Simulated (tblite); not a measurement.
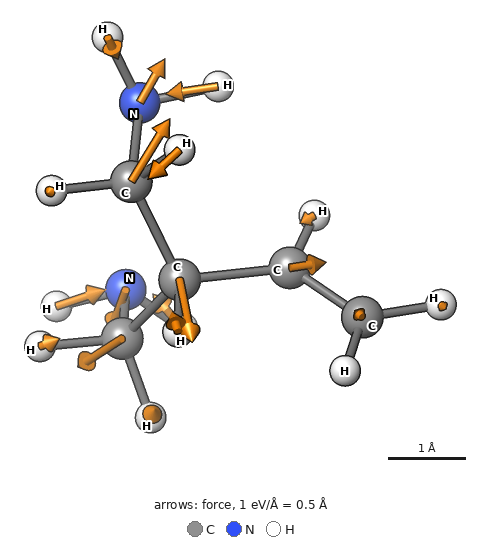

Starting geometry of C5H12N2 with the computed forces as orange arrows. Style: ball-and-stick. Shown at a tilt.

Computed with GFN2-xTB geometry optimisation, gas phase in tblite 0.8.0. 

### What follows when this structure is relaxed?

It isn't relaxed: the largest force vector, on a C atom, is 2.45 eV/Å. The final displacements follow the starting forces only in part (cosine between the two patterns 0.32). After 236 geometry steps the energy has fallen by 0.775 eV. The largest move after the best rigid fit is that of an H atom, 1.76 Å. By element the largest moves are H 1.76 Å, N 0.22 Å, C 0.13 Å. Among the contacts that change: C–C 1.496 → 1.551 Å, H–N 1.057 → 1.014 Å, C–H 1.136 → 1.096 Å, C–H 1.112 → 1.094 Å. Bond angles that change, for instance: N–C–H 106.3° → 112.6°, H–C–H 114.0° → 107.9°, N–C–H 102.7° → 108.2°. Among other motions, groups turn about C–N by about 115°, C–N by about 30°.

Run time: the GFN2-xTB geometry optimisation behind this (19 atoms in its input) took 1.1 s of wall time on one thread of Arm Neoverse V2, with a peak memory of 0.18 GiB. The host was shared with other jobs.
